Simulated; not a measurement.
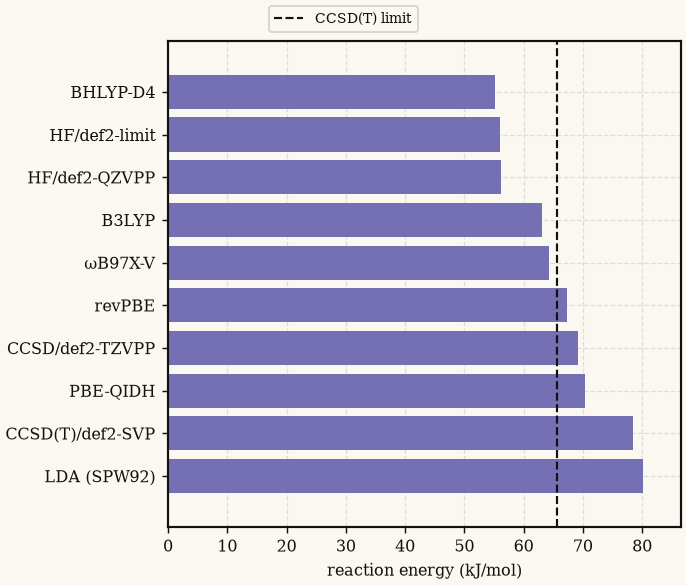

Electronic reaction energy of CH₄BClSe (C[Se]BCl) + SiH₄Se ([SiH3][SeH]) → CH₆Se₂Si (C[Se][Se][SiH3]) + BH₂Cl (BCl) (SMILES in brackets) at several levels (functionals in def2-TZVPP unless a basis is named), isolated molecules at PBE0-D4 triple-zeta geometries, minima by their frequencies, no zero-point or thermal terms. The line is frozen-core CCSD(T) at the basis limit (MP2 extrapolated from triple and quadruple zeta, plus CCSD(T) less MP2 in a smaller set). PBE-QIDH holds a correlation term that converges slowly with the basis, so part of the distance to the limit is basis error. No dispersion term is added to B3LYP, revPBE and PBE-QIDH. The distance of CCSD/def2-TZVPP and CCSD(T)/def2-SVP to the limit includes basis error. The limit lies 4.2 kJ/mol from CCSD(T)/def2-TZVPP, so the line itself is uncertain by a part of that.

### Which level comes closest to the line (CCSD(T) limit), and which misses most?

Closest ωB97X-V (64.3 kJ/mol), against 65.6 kJ/mol; farthest LDA (SPW92) (80.1 kJ/mol).

### Give the values.

| level | kJ/mol | less CCSD(T) limit |
| --- | --- | --- |
| BHLYP-D4 | 55.1 | −10.5 |
| HF/def2-limit | 56.0 | −9.6 |
| HF/def2-QZVPP | 56.2 | −9.5 |
| B3LYP | 63.1 | −2.5 |
| ωB97X-V | 64.3 | −1.3 |
| revPBE | 67.3 | 1.7 |
| CCSD/def2-TZVPP | 69.2 | 3.6 |
| PBE-QIDH | 70.4 | 4.8 |
| CCSD(T)/def2-SVP | 78.4 | 12.8 |
| LDA (SPW92) | 80.1 | 14.5 |
| CCSD(T) limit | 65.6 | 0.0 |

Note: no scalar relativity up to krypton; outer-core shells are correlated without core-valence functions, which makes the correlated values less sure; one conformer of each flexible molecule.
